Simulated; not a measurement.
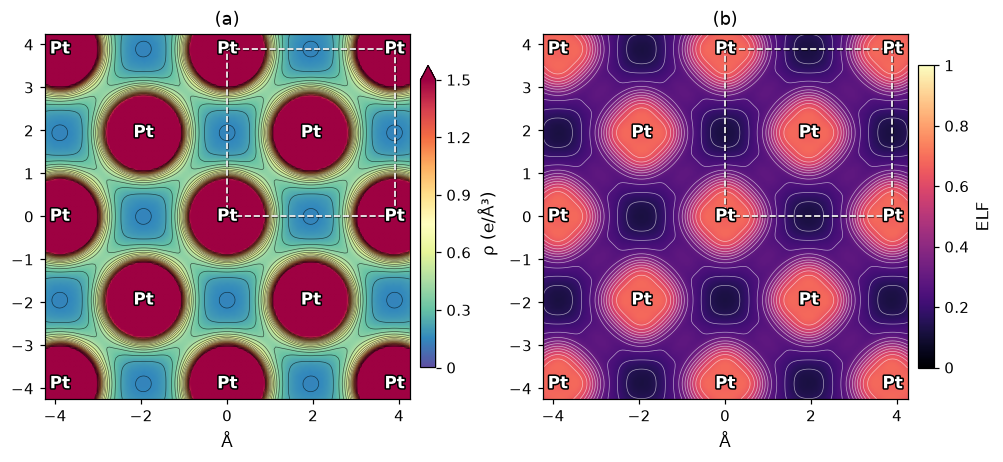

Pt. (a) valence electron density; (b) ELF on the (100) plane of the conventional cell.

Space group Fm-3m; a generated structure, not necessarily the stable one.

Theory: DFT LDA, scalar-relativistic, plane waves, PAW.

Read the bonding off the picture.

- The section cuts through Pt sites.
- Pt–Pt (2.75 Å): ρ is about 0.39 e/Å³ halfway; the ELF is about 0.30 at the midpoint (no shared electron pair shows on this line).
- Between the atoms the lowest density in this plane is 0.14 e/Å³.
- The features right at Pt lie inside the PAW spheres, where the map follows smoothed inner orbitals and isn't to be read closely.

Does the calculation make it a metal, or give it a gap?

It is metallic or semimetallic at this level of theory: no gap opens.

Time and hardware: the LDA cell relaxation behind this took 79 s of wall time on 4 threads of AMD EPYC 7571, with a peak memory of 0.63 GiB. The host was shared, and the program was a development build.
